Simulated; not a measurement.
Single-point calculation of Mn

- system: Mn (2 atoms in the cell)
- method: DFT, PBE, PAW with the program's default frozen-core files, scalar-relativistic, spin-polarised

It belongs to a series of runs on one base structure; here: PAW files. Figures and captions count atoms from 1; the log counts them from 0 in places.

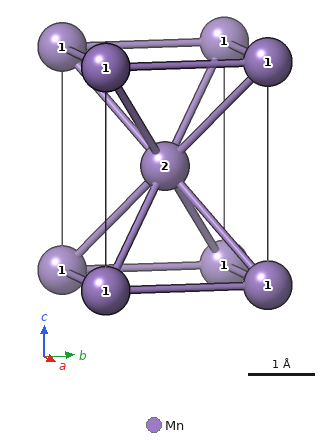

Fig. 1: The structure (ball-and-stick view of the cell of the calculation, seen slightly off an axis; atoms are numbered from 1 in the order of the input). Near neighbours in the crystal (not all of them lie inside the picture): Mn has 12 Mn at 2.51 to 2.57 Å.

**The input**
```yaml
crystal:
  lattice:
    - [2.5743932304, 0.0, 0.0]
    - [0.0, 2.5743932304, 0.0]
    - [0.0, 0.0, 3.4514306774]
  atoms:
    - { symbol: Mn, position: [0.0, 0.0, 0.0], spin: 2.5 }
    - { symbol: Mn, position: [0.5, 0.5, 0.5], spin: -2.5 }
magnetization:
  spin_polarized: true
kpoints:
  mp_grid: { grid: [20, 20, 15] }
scf:
  occupations: { method: fermi_dirac, width: 0.05 }
hamiltonian:
  xc: pbe
  pseudopotentials: { kind: paw }
output:
  forces: true
  stress: true
  eigenvalues: true
```

Run on 4 threads of Arm Neoverse V2, 24 GiB of memory available, shared host.

Run as:
```bash
dft run input.yaml --threads 4 --pin off --max-ram 10240MiB --backend cpu --events-out ev --progress --plain --runs-dir out
```

**Log**
```
Engine: dft, aarch64-unknown-linux-gnu
Pseudopotentials: kind: paw
Pseudopotential: Mn, paw, valence charge 15, recommended cutoff 420 eV (normal), Mn.paw
Functional definition: PBE
  parameter kappa = 0.804
  parameter beta = 0.06672455060314922
  exchange = pbe_x(kappa = kappa, mu = beta*pi^2/3)
  correlation = pbe_c(beta = beta)
Crystal: 2 atoms, lattice volume = 22.874 Å³
Basis set: ecut = 420 eV, 447 PW (Γ), exchange–correlation on 36×36×48 points (8 copies of the dense FFT grid, shifted against one another)
Bands: 22, of which v1, the nominal top of the filled ones, is band 15 counted from 1 (14 counted from 0)
Symmetry: 16 space group operations
Space group: P4/mmm (ITA 123), of the structure as read, at distance tolerance 2.8e-5 Å
Magnetic group: BNS 123.350 (UNI 1010), of the structure as read, at distance tolerance 2.8e-5 Å
k-points: 528 of 6000
Non-local potential: Mn, projectors of the file, l = 0: 3, l = 1: 2, l = 2: 3, l = 3: 1
PAW form: soft (Blöchl's): semilocal exchange-correlation on the pseudo side does not see the compensation charge
PAW one-centre angular grid: Mn, 590 points (default); XC on 64 Gauss nodes
Initial density: superposition of atomic densities (chi_scale 0.1, normalization cell)
Starting moments: Σ|m| = 5 μB on 2 of 2 sites
Starting magnetic order: antiferromagnet; a translation exchanges its spin sublattices: spin-degenerate at every k-point
Initial wavefunctions: pseudopotential atomic-orbital guess
Functional: x = pbe(κ = 0.804, μ = 0.2195149727645171), c = pbe(β = 0.06672455060314922)
SCF iter   1: F=—  HF=-7799.577498 eV  |F-HF|=—  |Δ(HF+E_count)|=         —  Δρ=1.63e-1 (↑1.63e-1 ↓1.63e-1)  dr2=5.01e0  dr2_m=3.99e0  M=0.000 μB ∫|m|=2.255 μB  β_m=0.30  ethr=3.10e-3  ⟨swp⟩=3.7  Hψ=41320  notcnv=0
Mixer restart at iter 1: flushing history
preconditioner: auto → none  [metal: Δε(μ)=0.003 eV  Ē_g=7.374 eV  σ=0.050 eV  W_gap=0.01  n_scr=6 (ndim 8)  ℏωp=29.1 eV  f_vac=0.000  D(μ)=2.61/eV (n_scr^D=36)  sad-step TF]
SCF iter   2: F=—  HF=-7796.697289 eV  |F-HF|=—  |Δ(HF+E_count)|=    2.88e0  Δρ=4.59e-2 (↑4.59e-2 ↓4.59e-2)  dr2=5.71e-1  dr2_m=2.82e-1  M=0.000 μB ∫|m|=3.317 μB  β_m=0.35  ethr=3.10e-3  ⟨swp⟩=3.3  Hψ=25011  notcnv=0  defer=632
SCF iter   3: F=—  HF=-7796.909893 eV  |F-HF|=—  |Δ(HF+E_count)|=   2.13e-1  Δρ=1.78e-2 (↑1.78e-2 ↓1.78e-2)  dr2=3.66e-2  dr2_m=3.84e-2  M=0.000 μB ∫|m|=3.857 μB  β_m=0.57  ethr=1.90e-3  ⟨swp⟩=2.2  Hψ=17324  notcnv=0  defer=639
SCF iter   4: F=—  HF=-7797.480647 eV  |F-HF|=—  |Δ(HF+E_count)|=   5.71e-1  Δρ=6.23e-3 (↑6.23e-3 ↓6.23e-3)  dr2=1.04e-2  dr2_m=3.97e-3  M=0.000 μB ∫|m|=3.830 μB  β_m=0.78  ethr=1.22e-4  ⟨swp⟩=3.0  Hψ=26573  notcnv=0  defer=620
SCF iter   5: F=—  HF=-7797.621469 eV  |F-HF|=—  |Δ(HF+E_count)|=   1.41e-1  Δρ=5.33e-3 (↑5.33e-3 ↓5.33e-3)  dr2=1.41e-2  dr2_m=1.10e-3  M=0.000 μB ∫|m|=3.833 μB  β_m=0.70  ethr=3.46e-5  ⟨swp⟩=2.3  Hψ=19681  notcnv=0  defer=604
SCF iter   6: F=—  HF=-7797.623757 eV  |F-HF|=—  |Δ(HF+E_count)|=   2.29e-3  Δρ=2.09e-3 (↑2.09e-3 ↓2.09e-3)  dr2=1.05e-3  dr2_m=5.65e-4  M=0.000 μB ∫|m|=3.766 μB  β_m=0.64  ethr=3.46e-5  ⟨swp⟩=2.2  Hψ=21613  notcnv=0  defer=593
SCF iter   7: F=—  HF=-7797.623841 eV  |F-HF|=—  |Δ(HF+E_count)|=   8.46e-5  Δρ=6.15e-4 (↑6.15e-4 ↓6.15e-4)  dr2=1.04e-6  dr2_m=7.81e-5  M=0.000 μB ∫|m|=3.776 μB  β_m=0.80  ethr=3.50e-6  ⟨swp⟩=2.0  Hψ=17558  notcnv=0  defer=583
SCF iter   8: F=—  HF=-7797.623842 eV  |F-HF|=—  |Δ(HF+E_count)|=   8.85e-7  Δρ=3.04e-4 (↑3.04e-4 ↓3.04e-4)  dr2=1.05e-6  dr2_m=1.89e-5  M=0.000 μB ∫|m|=3.772 μB  β_m=0.90  ethr=3.46e-9  ⟨swp⟩=2.0  Hψ=19693  notcnv=0  defer=583
SCF iter   9: F=—  HF=-7797.623841 eV  |F-HF|=—  |Δ(HF+E_count)|=   8.73e-7  Δρ=1.31e-4 (↑1.31e-4 ↓1.31e-4)  dr2=8.31e-7  dr2_m=3.32e-6  M=0.000 μB ∫|m|=3.769 μB  β_m=0.95  ethr=3.46e-9  ⟨swp⟩=2.0  Hψ=18598  notcnv=0  defer=583
SCF iter  10: F=—  HF=-7797.623841 eV  |F-HF|=—  |Δ(HF+E_count)|=   5.39e-8  Δρ=1.66e-5 (↑1.66e-5 ↓1.66e-5)  dr2=4.61e-9  dr2_m=5.53e-8  M=0.000 μB ∫|m|=3.769 μB  β_m=0.98  ethr=2.77e-9  ⟨swp⟩=2.4  Hψ=17866  notcnv=0  defer=583
SCF iter  11: F=-7797.623841 eV  HF=-7797.623841 eV  |F-HF|=7.26e-10  |Δ(HF+E_count)|=   2.10e-9  Δρ=1.63e-6 (↑1.63e-6 ↓1.63e-6)  dr2=1.03e-9  dr2_m=1.57e-10  M=0.000 μB ∫|m|=3.769 μB  ethr=1.54e-11  ⟨swp⟩=5.5  Hψ=40860  notcnv=0
SCF 1 converged in 11 iterations: F = -7797.623841 eV  dr2 = 1.03e-9
  greatest PAW one-centre occupation: 1.000 electrons in one spin orbital (limit 2), on the Mn atom at site 1 (counted from 0), in its partial waves of l = 0
```

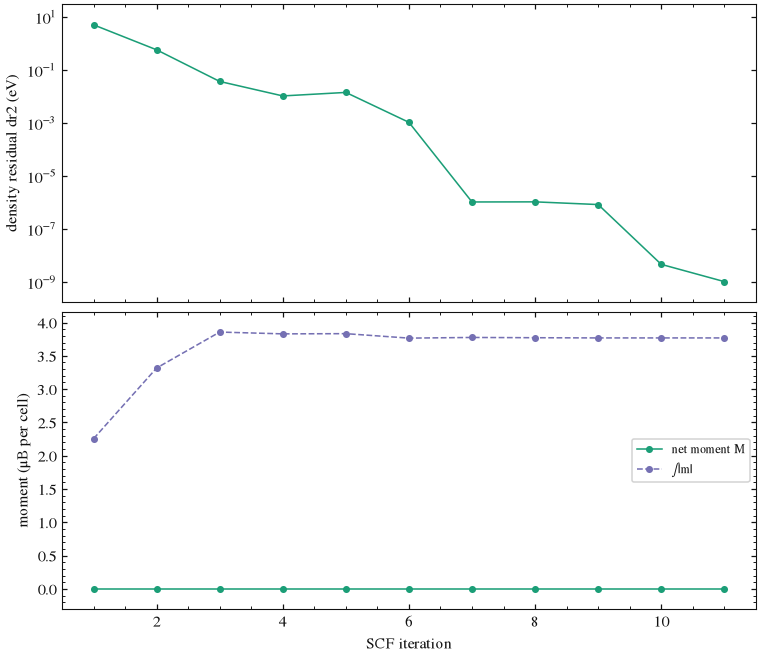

Fig. 2: Convergence of the self-consistent field: density residual dr2 and magnetic moment against the SCF iteration. The residual falls almost steadily, with no more than small rises. The net moment stays at 0.0 μB per cell.

```
SCF converged after 11 iterations
Magnetization: 0.0000 μB (15.0000 up, 15.0000 down)
Absolute magnetization: 3.7688 μB (∫|ρ↑−ρ↓|, with the PAW one-centre terms)
Spin contamination: 1.2804 ħ² per cell (⟨S²⟩ above its minimum at these occupations)
Per-site moments (μB) at R_I (Å): [(1.7960247897715382, 1.034696345125253), (-1.7960247897715382, 1.034696345125253)]
Free energy (F): -7797.623841 eV
Harris-Foulkes:  -7797.623841 eV  (|F-HF|=7.26e-10)
Internal energy: -7797.603835 eV  (E = F + TS)
E sigma→0 (E₀):  -7797.613838 eV
Entropy (-TS):   -0.020007 eV (-10.003 meV/atom)
Fermi energy:    18.971699 eV
--- Per-component energies (eV) ---
  E_band       = -352.411753
  E_kinetic    = 612.830428
  E_local      = -3259.720420  (includes V_loc(G=0)·N_el)
  E_nonlocal   = 477.114246
  E_hartree    = 1350.645713
  E_xc         = -230.174106
  E_vxc        = -294.852433  (∫ρ·V_xc dr)
  E_paw        = -2595.054035  (= ΣΔE_a)
  E_vpaw       = -589.072813  (= ΣTr[D̂ρ^β])
  E_aug_tail   = -0.000017  (compensation charges beyond the density's cutoff)
  E_ewald      = -4153.245642
  E_smearing   = -0.020007  (= −TS)
  E_closure    = 0.000000  (closes the sum)
  Σ components = -7797.623841   (vs F -7797.623841, Δ=0.00e0)
--- Forces (eV/Å), atoms counted from 1 ---
  atom   1  Mn     0.00000000     0.00000000     0.00000000
  atom   2  Mn     0.00000000    -0.00000000     0.00000000
  max |Σ_I F_I| component: 8.22e-29 eV/Å
--- Stress (GPa, compression-positive) ---
        0.014634       0.000000       0.000000
        0.000000       0.014634       0.000000
        0.000000       0.000000      -0.001596
  P = ⅓ Tr σ = 0.0092 GPa (0.092 kbar)
--- Band table (eV; the first three rows and the last of 1056) ---
  k-point 0 ↑: bands = ["-61.0571", "-59.0766", "-29.9157", "-29.6084", "-29.6084", "-27.8378", "-27.6776", "-27.6776", "10.8049", "14.4947", "15.2274", "17.6189", "17.6189", "18.4115", "18.7322", "19.8559", "21.1752", "21.1752", "21.3389", "23.0158", "31.3347", "33.2143"]
  k-point 1 ↑: bands = ["-61.0570", "-59.0767", "-29.9145", "-29.6080", "-29.6080", "-27.8403", "-27.6780", "-27.6780", "10.8691", "14.5132", "15.2527", "17.6371", "17.6371", "18.3749", "18.7383", "19.8201", "21.1252", "21.1252", "21.3309", "22.7630", "31.6563", "33.3300"]
  k-point 2 ↑: bands = ["-61.0564", "-59.0772", "-29.9110", "-29.6070", "-29.6070", "-27.8474", "-27.6791", "-27.6791", "11.0597", "14.5628", "15.3274", "17.6907", "17.6907", "18.2686", "18.7560", "19.7091", "20.9833", "20.9833", "21.3081", "22.1228", "32.5069", "33.6697"]
  k-point 527 ↓: bands = ["-60.9890", "-59.0128", "-29.8435", "-29.8435", "-29.8289", "-27.9463", "-27.9463", "-27.8337", "15.1874", "16.2505", "16.2505", "16.5527", "17.5174", "17.5174", "18.5128", "20.0912", "20.4030", "21.5067", "27.7478", "27.7478", "28.7437", "28.7437"]
```

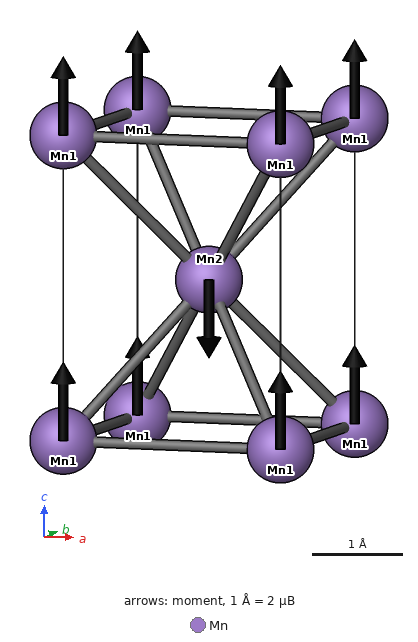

Fig. 3: Magnetic moments of the sites as black arrows (ball-and-stick view of the cell of the calculation, seen slightly off an axis; atoms are numbered from 1 in the order of the input); small moments hardly show. The run is collinear, so the axis drawn is arbitrary. Site moments: Mn1 (1.80 μB); Mn2 (−1.80 μB). They are counted near the atoms and needn't add up to the moment of the cell.

**Summary**

```json
{"quantity": "outcome", "value": "converged"}
{"quantity": "space group (tolerance 0.01 Å)", "value": "I4/mmm (139)"}
{"quantity": "electrons treated", "value": "30"}
{"quantity": "free energy", "value": "−7797.6238 eV"}
{"quantity": "Fermi energy", "value": "18.972 eV"}
{"quantity": "net moment of the cell", "value": "0.00 μB"}
{"quantity": "integrated absolute moment", "value": "3.77 μB"}
{"quantity": "pressure", "value": "0.01 GPa"}
{"quantity": "largest force (length of the vector)", "value": "under 0.001 eV/Å"}
{"quantity": "wall time", "value": "6.6 s (CPU time 24 s)"}
{"quantity": "peak memory", "value": "0.67 GiB"}
```
